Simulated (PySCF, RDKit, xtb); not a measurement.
**Solving CH4AlO, step by step**

Only the formula CH4AlO is given (odd number of electrons). Aim: find the structure of lowest free energy at 200 K, then its properties.

Plan: many cheap relaxations first (GFN2-xTB), then density-functional screening, relaxation at PBE0-D4/def2-SVP, vibrations and a final energy. The numbers are computed, not measured.

11 further runs of the same task are left out: 1 for a faulty analytic Hessian, 10 set aside as unsound or not needed.

### Step 1. Drawing up candidates

A program enumerates the bonding patterns with one Lewis structure each (two rings at most, one unusual centre or charged pair), with their diastereomers. O–O, O–halogen and N–halogen bonds and N–N–N chains are not drawn. That gives 10 candidates.

| label | SMILES | spin |
| --- | --- | --- |
| c007 | O[CH2][AlH] | doublet |
| c083 | C[O][AlH] | doublet |
| c333 | O[CH][AlH2] | doublet |
| c375 | [CH]1[OH+][AlH2-]1 | doublet |
| c437 | [CH2][O][AlH2] | doublet |
| c466 | [CH3][Al][OH] | doublet |
| c539 | [O][CH2][AlH2] | doublet |
| c615 | [CH3][AlH][O] | doublet |
| c731 | [CH2][AlH][OH] | doublet |
| c973 | [CH]=[O+][AlH3-] | doublet |

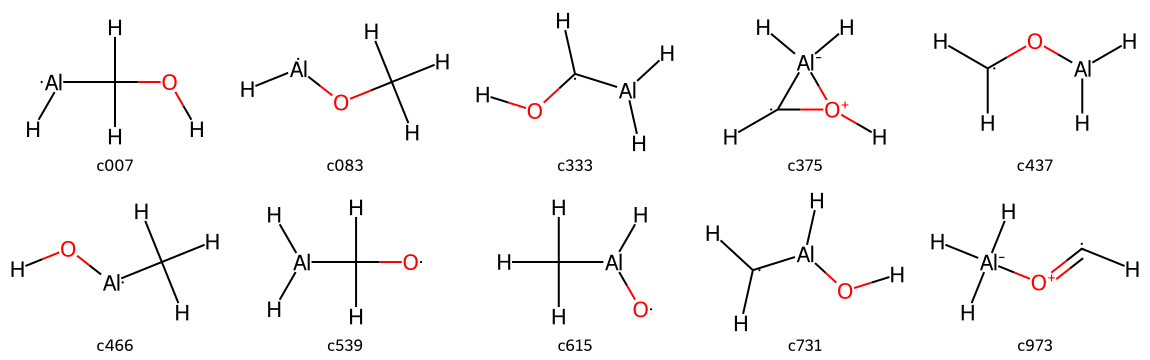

Structural formulas of the candidates.

Candidates are built by distance geometry, with a force field where one applies, in up to four conformers (letters a to d). 6 starts with atoms placed at random are added, to find patterns that the rules miss.

### Step 2. Cheap relaxation of all starts

All 26 starts are relaxed the same way. One of them, c554 (atoms placed at random), in full:

Contents of start.xyz:

```xyz
7
c554
C      0.134490    -0.000380     0.884370
Al    -1.511230     0.078000    -0.317720
O      0.918850    -1.328980    -0.473700
H     -0.293570     0.058360     2.190170
H      0.526860     0.417440    -0.849510
H     -0.842850    -1.571230    -1.185510
H     -0.563020     0.768550    -2.070720
```

Started as:

```sh
$ xtb start.xyz --gfn 2 --opt --uhf 1
```

Log (excerpt; [...] marks lines left out):

```text
* xtb version 6.7.1
[...]
          :  # basis functions                  22          :
[...]
          :  # electrons                        17          :
[...]
          :  Hamiltonian                  GFN2-xTB          :
[...]
          :  net charge                          0          :
          :  unpaired electrons                  1          :
[...]
   *** convergence criteria satisfied after 21 iterations ***
[...]
   *** GEOMETRY OPTIMIZATION CONVERGED AFTER 51 ITERATIONS ***
[...]
   *** convergence criteria satisfied after 3 iterations ***
[...]
         ::                     SUMMARY                     ::
         :::::::::::::::::::::::::::::::::::::::::::::::::::::
         :: total energy              -9.229188317636 Eh    ::
         :: gradient norm              0.000879812421 Eh/a0 ::
         :: HOMO-LUMO gap              3.589183319196 eV    ::
         ::.................................................::
         :: SCC energy                -9.297006967356 Eh    ::
         :: -> isotropic ES            0.037942535653 Eh    ::
         :: -> anisotropic ES          0.009133515675 Eh    ::
         :: -> anisotropic XC         -0.004411451699 Eh    ::
         :: -> dispersion             -0.002730204699 Eh    ::
         :: repulsion energy           0.067818649720 Eh    ::
         :: add. restraining           0.000000000000 Eh    ::
         :: total charge               0.000000000000 e     ::
         :::::::::::::::::::::::::::::::::::::::::::::::::::::
[...]
         9        1.0000           -0.3183101              -8.6617 (HOMO)
        10                         -0.1864100              -5.0725 (LUMO)
[...]
     #   Z          covCN         q      C6AA      α(0)
     1   6 C        2.612    -0.082    30.041     8.964
     2  13 Al       3.326     0.342    93.960    19.752
     3   8 O        2.370    -0.297    18.911     5.873
     4   1 H        0.925     0.037     2.491     2.468
     5   1 H        0.805     0.302     0.715     1.328
     6   1 H        0.882    -0.151     7.754     4.359
     7   1 H        0.882    -0.151     7.753     4.359
[...]
     #   Z sym  total        # sym  WBO       # sym  WBO       # sym  WBO
 ---------------------------------------------------------------------------
     1   6 C    3.023 --     3 O    1.014     2 Al   0.977     4 H    0.964
     2  13 Al   3.331 --     1 C    0.977     6 H    0.893     7 H    0.893
                             3 O    0.522
     3   8 O    2.428 --     1 C    1.014     5 H    0.874     2 Al   0.522
     4   1 H    0.999 --     1 C    0.964
     5   1 H    0.909 --     3 O    0.874
     6   1 H    0.977 --     2 Al   0.893
     7   1 H    0.977 --     2 Al   0.893
 ---------------------------------------------------------------------------
[...]
molecular dipole:
                 x           y           z       tot (Debye)
 q only:        0.681       0.088       0.475
   full:        1.239       0.083       0.554       3.456
molecular quadrupole (traceless):
[...]
          | TOTAL ENERGY               -9.229188317636 Eh   |
          | GRADIENT NORM               0.000879812421 Eh/α |
          | HOMO-LUMO GAP               3.589183319196 eV   |
           -------------------------------------------------
[...]
```

### Step 3. What the search left

26 of the 26 relaxations converged; 14 ended on a minimum already found. 12 distinct structures remain:

| label | start | SMILES after | spin | energy (kcal/mol) | note |
| --- | --- | --- | --- | --- | --- |
| c083b | drawn | C[O][AlH] | doublet | 0.0 |  |
| c466b | drawn | [CH3][Al][OH] | doublet | 1.2 |  |
| c466a | drawn | [CH3][Al][OH] | doublet | 1.4 |  |
| c437a | drawn | [CH2][O][AlH2] | doublet | 8.9 |  |
| c667 | random and drawn | [CH2][AlH][OH] | doublet | 14.5 |  |
| c539a | drawn | [CH2]1[O][AlH2]1 ‡ | doublet | 19.8 | bonds changed |
| c615b | drawn | [CH3][AlH][O] ‡ | doublet | 28.5 |  |
| c881 | random | [CH3][AlH][O] ‡ | doublet | 28.6 |  |
| c973a | drawn | [CH]=[O+][AlH3-] | doublet | 50.7 |  |
| c554 | random and drawn | [CH]1[OH+][AlH2-]1 | doublet | 52.8 |  |
| c007b | drawn | [CH2]1[OH]->[AlH]1 | doublet | 54.1 | bonds changed |
| c967 | random | [CH][AlH]1[H][OH]1 ‡ | doublet | 98.8 |  |

‡ marks the bonded skeleton alone, with all bonds drawn single: no Lewis structure was assigned that passes a check against the bond lengths.

GFN2-xTB has no spin polarisation, so it can't rank spin states and is rough for open shells.

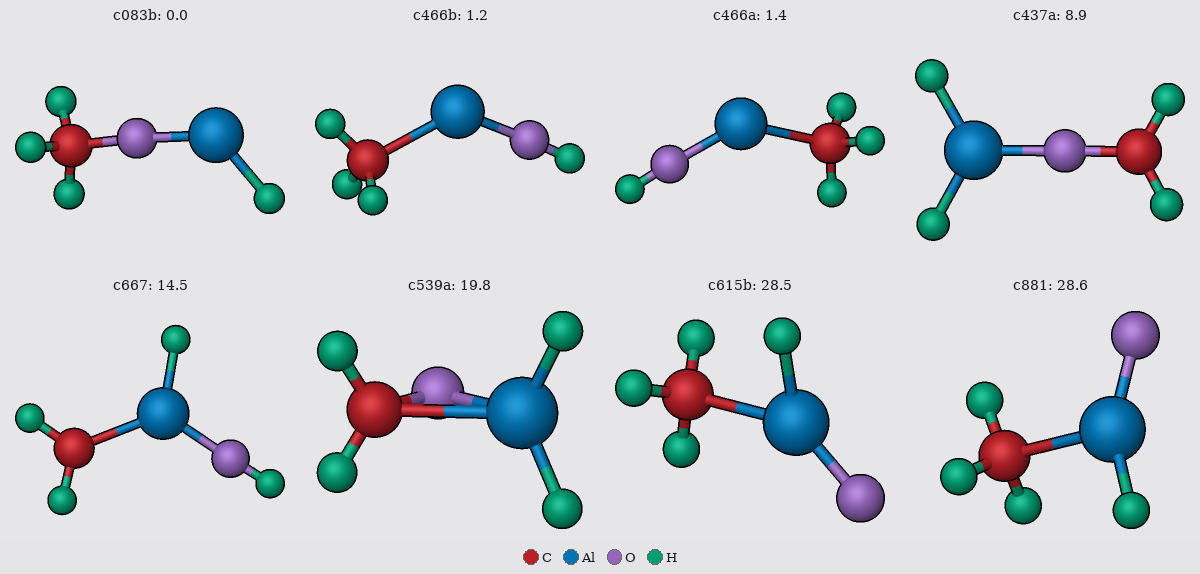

The 8 lowest minima that did not fall apart, with their GFN2-xTB energies in kcal/mol.

### Step 4. Screening with a density functional

A choice of the minima (the low ones first, few conformers of a pattern, up to a cap) and the lowest that fell apart get a single point at r2SCAN-D4/def2-SVP on the tight-binding geometry, and one at HF/STO-3G for comparison. The first, c083b:

Contents of input.py:

```python
from pyscf import gto, dft

system = gto.Mole()
system.atom = '''
C     -1.576490    -0.758908    -1.221445
Al    -1.165779     1.153811     1.121509
O     -1.432697     0.100594    -0.122491
H     -1.447370    -1.794114    -0.899659
H     -2.570695    -0.638927    -1.656138
H     -0.825281    -0.522139    -1.975509
H      0.095262     2.116067     1.170586
'''
system.max_memory = 3720
system.verbose = 3
system.spin = 1
system.charge = 0
system.basis = 'def2-svp'
system.build()

mf = dft.UKS(system)
mf.xc = 'r2scan'
mf = mf.density_fit(auxbasis='def2-universal-jkfit')
mf.disp = 'd4'
mf.conv_tol = 1e-09
mf.grids.level = 3
mf.max_cycle = 100
mf.kernel()
if not mf.converged:
    mf = mf.newton().run(mf.mo_coeff, mf.mo_occ)
for _ in range(3):
    mo, _, stable, _ = mf.stability(return_status=True)
    if stable:
        break
    mf.kernel(mf.make_rdm1(mo, mf.mo_occ))

etot = mf.e_tot
print('E = %.10f Eh' % etot)
```

Started as:

```sh
$ OMP_NUM_THREADS=2 python input.py
```

Log:

```text
WARN: HOMO -0.154870161544144 >= LUMO -0.154870161544143

converged SCF energy = -357.889308478862  <S^2> = 0.75437623  2S+1 = 2.0043715
<class 'pyscf.df.df_jk.DFUKS'> wavefunction is stable in the internal stability analysis
E = -357.8893084789 Eh
```

Wall time 47 s (2 threads of Intel Xeon 6975P-C (Granite Rapids), shared host); peak memory 0.45 GiB.

Relative energies in kcal/mol, each column from its lowest structure that stays in one piece:

| label | SMILES | spin | GFN2-xTB | HF/STO-3G | r2SCAN-D4/def2-SVP |
| --- | --- | --- | --- | --- | --- |
| c466b | [CH3][Al][OH] | doublet | 1.2 | 16.6 | 0.0 |
| c466a | [CH3][Al][OH] | doublet | 1.4 | 16.8 | 0.1 |
| c667 | [CH2][AlH][OH] | doublet | 14.5 | 9.7 | 15.6 |
| c083b | C[O][AlH] | doublet | 0.0 | 20.7 | 18.6 |
| c437a | [CH2][O][AlH2] | doublet | 8.9 | 7.9 | 31.1 |
| c539a | [CH2]1[O][AlH2]1 ‡ | doublet | 19.8 | 0.0 | 35.4 |

‡ marks the bonded skeleton alone, with all bonds drawn single: no Lewis structure was assigned that passes a check against the bond lengths.

### Step 5. A second chance for lost patterns

Some ordinary bonding patterns rearranged or fell apart under GFN2-xTB. Their starts are relaxed at r2SCAN-D4/def2-SVP instead (label ending in r). The first, c007ar:

Contents of start.xyz:

```xyz
7
CH4AlO
C     -1.322127    -0.592123    -0.418199
Al    -1.170756     1.394754    -0.288117
O     -2.619085    -0.938437    -0.879979
H     -2.574504    -0.761399    -1.825792
H     -0.529191    -1.025644    -1.075199
H     -1.177355    -1.048708     0.586077
H      0.213758     2.059381     0.211537
```

Contents of job.py:

```python
from pyscf import gto, dft
from pyscf.geomopt.geometric_solver import kernel as optimise

mol = gto.M(
    atom='start.xyz',
    max_memory=3720,
    verbose=3,
    basis='def2-svp',
    spin=1,
)

mf = dft.UKS(mol)
mf.xc = 'r2scan'
mf = mf.density_fit(auxbasis='def2-universal-jkfit')
mf.max_cycle = 100
mf.grids.level = 3
mf.conv_tol = 1e-09
mf.disp = 'd4'
converged, mol_eq = optimise(mf, maxsteps=120, convergence_set='GAU')
print('converged:', converged)
print(mol_eq.tostring())

mf.reset(mol_eq)
mol = mol_eq
mf.kernel()
if not mf.converged:
    mf = mf.newton().run(mf.mo_coeff, mf.mo_occ)
e_tot = mf.e_tot
print(f'total energy: {e_tot:.8f} hartree')
```

Started as:

```sh
$ OMP_NUM_THREADS=2 python job.py
```

Log:

```text
#|     Arguments passed to driver run_optimizer():      |#
convergence_set           GAU
maxiter                   120
----------------------------------------------------------
Custom engine selected.
Bonds will be generated from interatomic distances less than 1.20 times sum of covalent radii
21 internal coordinates being used (instead of 21 Cartesians)
Internal coordinate system (atoms numbered from 1):
Distance 1-2
Distance 1-3
Distance 1-5
Distance 1-6
Distance 2-7
Distance 3-4
Angle 2-1-3
Angle 2-1-5
Angle 2-1-6
Angle 3-1-5
Angle 3-1-6
Angle 5-1-6
Angle 1-2-7
Angle 1-3-4
Dihedral 3-1-2-7
Dihedral 5-1-2-7
Dihedral 6-1-2-7
Dihedral 2-1-3-4
Dihedral 5-1-3-4
Dihedral 6-1-3-4
Translation-X 1-7
Translation-Y 1-7
Translation-Z 1-7
Rotation-A 1-7
Rotation-B 1-7
Rotation-C 1-7
> ===== Optimization Info: ====
> Job type: Energy minimization
> Maximum number of optimization cycles: 120
> Initial / maximum trust radius (Angstrom): 0.100 / 0.300
> Convergence Criteria:
> Will converge when all 5 criteria are reached:
>  |Delta-E| < 1.00e-06
>  RMS-Grad  < 3.00e-04
>  Max-Grad  < 4.50e-04
>  RMS-Disp  < 1.20e-03
>  Max-Disp  < 1.80e-03
> === End Optimization Info ===

Geometry optimization cycle 1
Cartesian coordinates (Angstrom)
 Atom        New coordinates             dX        dY        dZ
   C  -1.322127  -0.592123  -0.418199    0.000000  0.000000  0.000000
  Al  -1.170756   1.394754  -0.288117    0.000000  0.000000  0.000000
   O  -2.619085  -0.938437  -0.879979    0.000000  0.000000  0.000000
   H  -2.574504  -0.761399  -1.825792    0.000000  0.000000  0.000000
   H  -0.529191  -1.025644  -1.075199    0.000000  0.000000  0.000000
   H  -1.177355  -1.048708   0.586077    0.000000  0.000000  0.000000
   H   0.213758   2.059381   0.211537    0.000000  0.000000  0.000000

WARN: Mole.unit (angstrom) is changed to Bohr

WARN: HOMO -0.153836841277595 >= LUMO -0.153836841277595

converged SCF energy = -357.824672026452  <S^2> = 0.75211619  2S+1 = 2.0021151
--------------- DFUKS_Scanner gradients ---------------
         x                y                z
0 C    -0.0066315869    -0.0045916171    -0.0026898625
1 Al    -0.0047359546    -0.0030792766    -0.0015482984
2 O     0.0045481861     0.0074597492     0.0041349250
3 H     0.0074203970     0.0009902187     0.0023410239
4 H    -0.0004340196     0.0004185189    -0.0049966119
5 H    -0.0002569863    -0.0007934035     0.0036786552
6 H     0.0000585789    -0.0004304415    -0.0008119321
----------------------------------------------
cycle 1: E = -357.824672026  dE = -357.825  norm(grad) = 0.0173771
Step    0 : Gradient = 6.568e-03/9.666e-03 (rms/max) Energy = -357.8246720265
Hessian Eigenvalues: 2.30000e-02 2.30000e-02 5.00000e-02 ... 3.23206e-01 4.25201e-01 5.47756e-01

Geometry optimization cycle 2
Cartesian coordinates (Angstrom)
 Atom        New coordinates             dX        dY        dZ
   C  -1.317769  -0.569411  -0.442997    0.004358  0.022712 -0.024798
  Al  -1.128802   1.426889  -0.293635    0.041954  0.032135 -0.005518
   O  -2.621790  -0.976050  -0.893767   -0.002705 -0.037613 -0.013788
   H  -2.672860  -0.832362  -1.846599   -0.098356 -0.070963 -0.020807
   H  -0.499913  -1.014982  -1.052692    0.029278  0.010662  0.022507
   H  -1.179157  -1.013211   0.561370   -0.001802  0.035497 -0.024707
   H   0.243357   2.068896   0.270654    0.029599  0.009515  0.059117
converged SCF energy = -357.826403806911  <S^2> = 0.752152  2S+1 = 2.0021508
--------------- DFUKS_Scanner gradients ---------------
         x                y                z
0 C     0.0057712595    -0.0027522167     0.0050562138
1 Al    -0.0012602854     0.0000913548     0.0001767196
2 O    -0.0038472037     0.0036365226    -0.0033172522
3 H    -0.0016505033    -0.0019061923    -0.0005374927
4 H     0.0002252450     0.0004855825     0.0000543921
5 H     0.0004467168    -0.0007009866    -0.0007937057
6 H     0.0002517561     0.0010698014    -0.0005213104
----------------------------------------------
cycle 2: E = -357.826403807  dE = -0.00173178  norm(grad) = 0.0108093
Step    1 : Displace = 6.384e-02/1.237e-01 (rms/max) Trust = 1.000e-01 (=) Grad = 4.086e-03/8.152e-03 (rms/max) E (change) = -357.8264038069 (-1.732e-03) Quality = 0.978
Hessian Eigenvalues: 2.14669e-02 2.30164e-02 4.99812e-02 ... 3.24024e-01 4.93193e-01 5.48819e-01

[... 10 lines left out ...]
converged SCF energy = -357.826862049715  <S^2> = 0.75219992  2S+1 = 2.0021987
[... 24 lines left out ...]
converged SCF energy = -357.827589800393  <S^2> = 0.75238087  2S+1 = 2.0023795
[... 24 lines left out ...]
converged SCF energy = -357.827713154753  <S^2> = 0.75244571  2S+1 = 2.0024442
[... 24 lines left out ...]
converged SCF energy = -357.82779797866  <S^2> = 0.75251241  2S+1 = 2.0025108
[... 24 lines left out ...]
converged SCF energy = -357.827835112946  <S^2> = 0.75253081  2S+1 = 2.0025292
[... 24 lines left out ...]
converged SCF energy = -357.82787712058  <S^2> = 0.75252293  2S+1 = 2.0025213
[... 24 lines left out ...]
converged SCF energy = -357.827888541847  <S^2> = 0.75249631  2S+1 = 2.0024948
[... 14 lines left out ...]
Geometry optimization cycle 10
Cartesian coordinates (Angstrom)
 Atom        New coordinates             dX        dY        dZ
   C  -1.337952  -0.527382  -0.519411   -0.001134  0.003426 -0.002677
  Al  -1.125493   1.459859  -0.396717   -0.000715  0.001252  0.001028
   O  -2.540512  -1.112621  -0.986561    0.000681  0.002452 -0.007712
   H  -2.749894  -0.713534  -1.839530    0.001123  0.007554 -0.005496
   H  -0.437206  -0.922659  -1.051346    0.000407  0.003795 -0.000694
   H  -1.198627  -0.872889   0.525885   -0.003141 -0.002270 -0.004109
   H   0.232558   1.935830   0.330345    0.000651  0.002303 -0.003243
converged SCF energy = -357.82789064769  <S^2> = 0.75247896  2S+1 = 2.0024774
--------------- DFUKS_Scanner gradients ---------------
         x                y                z
0 C     0.0000591795    -0.0001209005     0.0000766157
1 Al     0.0000523652     0.0000223266    -0.0000050714
2 O     0.0000504926    -0.0000590534    -0.0000076623
3 H    -0.0000486009     0.0000087083     0.0000748816
4 H    -0.0000597675    -0.0000054050     0.0000177484
5 H    -0.0000085814    -0.0000025888     0.0000007877
6 H    -0.0000315585     0.0000284049    -0.0000130722
----------------------------------------------
cycle 10: E = -357.827890648  dE = -2.10584e-06  norm(grad) = 0.00021764
Step    9 : Displace = 3.053e-03/4.556e-03 (rms/max) Trust = 3.000e-01 (=) Grad = 8.226e-05/1.549e-04 (rms/max) E (change) = -357.8278906477 (-2.106e-06) Quality = 0.626
Hessian Eigenvalues: 2.53074e-03 9.64552e-03 2.79094e-02 ... 3.31530e-01 4.56943e-01 5.49165e-01

Geometry optimization cycle 11
Cartesian coordinates (Angstrom)
 Atom        New coordinates             dX        dY        dZ
   C  -1.339108  -0.523498  -0.522849   -0.001156  0.003884 -0.003438
  Al  -1.125888   1.462358  -0.396168   -0.000395  0.002499  0.000548
   O  -2.541114  -1.108608  -0.992351   -0.000601  0.004013 -0.005790
   H  -2.748214  -0.709379  -1.845839    0.001680  0.004154 -0.006309
   H  -0.437669  -0.918750  -1.053922   -0.000463  0.003909 -0.002576
   H  -1.200673  -0.872165   0.521640   -0.002046  0.000724 -0.004245
   H   0.233363   1.936041   0.329886    0.000805  0.000210 -0.000460
converged SCF energy = -357.827890693124  <S^2> = 0.75247261  2S+1 = 2.0024711
--------------- DFUKS_Scanner gradients ---------------
         x                y                z
0 C     0.0000345302     0.0003691791     0.0000221875
1 Al     0.0000636625    -0.0001563164     0.0000078859
2 O    -0.0000435102    -0.0001944906     0.0000216408
3 H    -0.0000105734     0.0000259875     0.0000609561
4 H    -0.0000125581    -0.0000900932     0.0000583013
5 H     0.0000265902    -0.0001112143     0.0000045368
6 H    -0.0000450713     0.0000274409    -0.0000317560
----------------------------------------------
cycle 11: E = -357.827890693  dE = -4.54341e-08  norm(grad) = 0.000489675
Step   10 : Displace = 1.357e-03/1.907e-03 (rms/max) Trust = 3.000e-01 (=) Grad = 1.851e-04/3.715e-04 (rms/max) E (change) = -357.8278906931 (-4.543e-08) Quality = 0.031
Hessian Eigenvalues: 2.52909e-03 4.97258e-03 1.52157e-02 ... 3.32019e-01 4.61880e-01 5.49331e-01

Geometry optimization cycle 12
Cartesian coordinates (Angstrom)
 Atom        New coordinates             dX        dY        dZ
   C  -1.339502  -0.522124  -0.524432   -0.000393  0.001374 -0.001583
  Al  -1.125991   1.463630  -0.396440   -0.000103  0.001272 -0.000272
   O  -2.541227  -1.107201  -0.994446   -0.000114  0.001407 -0.002095
   H  -2.747894  -0.708119  -1.848109    0.000321  0.001260 -0.002269
   H  -0.437715  -0.917022  -1.055260   -0.000046  0.001727 -0.001338
   H  -1.201342  -0.870842   0.520090   -0.000669  0.001323 -0.001550
   H   0.233608   1.935278   0.330451    0.000244 -0.000762  0.000565
converged SCF energy = -357.827890965742  <S^2> = 0.7524752  2S+1 = 2.0024737
--------------- DFUKS_Scanner gradients ---------------
         x                y                z
0 C     0.0000090887     0.0003383445     0.0000231568
1 Al     0.0000391683    -0.0001455705    -0.0000014078
2 O    -0.0000296137    -0.0001740410     0.0000281843
3 H    -0.0000137171     0.0000222986     0.0000576737
4 H     0.0000087359    -0.0000884832     0.0000482034
5 H     0.0000307719    -0.0000976963     0.0000114717
6 H    -0.0000311878     0.0000154831    -0.0000235480
----------------------------------------------
cycle 12: E = -357.827890966  dE = -2.72618e-07  norm(grad) = 0.000443187
Step   11 : Displace = 6.775e-04/1.149e-03 (rms/max) Trust = 6.786e-04 (-) Grad = 1.675e-04/3.393e-04 (rms/max) E (change) = -357.8278909657 (-2.726e-07) Quality = 0.282
Hessian Eigenvalues: 2.52909e-03 4.97258e-03 1.52157e-02 ... 3.32019e-01 4.61880e-01 5.49331e-01
Converged! =D

converged: True
C          -1.33950173       -0.52212397       -0.52443169
Al         -1.12599128        1.46363046       -0.39644003
O          -2.54122710       -1.10720078       -0.99444586
H          -2.74789360       -0.70811881       -1.84810857
H          -0.43771535       -0.91702208       -1.05526040
H          -1.20134211       -0.87084238        0.52008991
H           0.23360767        1.93527837        0.33045050

WARN: HOMO -0.154718333198525 >= LUMO -0.154718333198526

converged SCF energy = -357.827890965755  <S^2> = 0.75247533  2S+1 = 2.0024738
total energy: -357.82789097 hartree
```

Run time: 58 s. Hardware: 2 threads of Intel Xeon 6975P-C (Granite Rapids), shared host; peak memory 0.68 GiB.

Energies at r2SCAN-D4/def2-SVP after that relaxation, from the lowest structure of the screen (which was not relaxed at this level):

| label | SMILES | spin | energy (kcal/mol) |
| --- | --- | --- | --- |
| c007ar | O[CH2][AlH] | doublet | 57.2 |
| c333ar | O[CH][AlH2] | doublet | 53.8 |

(Continued in part 2 of 2.)
